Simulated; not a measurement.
# 50SiO₂–25CaO–25Al₂O₃ (mol %) glass: how the network is joined

A 50SiO₂–25CaO–25Al₂O₃ (mol %) glass at 2.77 g/cm³. The cell comes from a melt at 4000 K, run with the pair potential of Pedone and co-workers (2006) and cooled to 300 K at 60 K/ps. After that cell and atoms were relaxed with PBE, which took the density from 2.71 to 2.77 g/cm³.

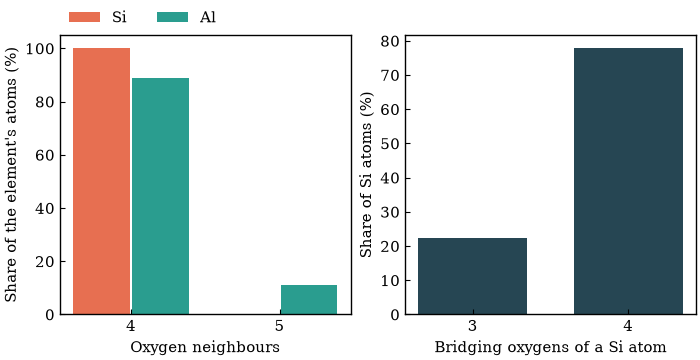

All 18 Si atoms have four oxygen neighbours. Of the 18 Al atoms 16 have four oxygen neighbours and 2 have five. Bonds to Ca aren't counted here. An oxygen bridges where it is bound to two or more Si or Al atoms: 67 of the 72 oxygens do, 5 hang on one such atom. On average a Si atom has 3.78 bridging oxygens. Of the 79 pairs of neighbouring units (each a Si or Al atom with its oxygens), 77 share a corner and 2 an edge. Real glass of this kind has fewer aluminium atoms without exactly four oxygens; some of these come from the fast quench.

Values given without a source come from calculations.

Measured cost: 2.6 min on 8 threads of Arm Neoverse V2, shared host (cell relaxation, PBE, CaAl2Si2O8, 117 atoms, k-mesh 1×1×1, cutoff 420 eV).
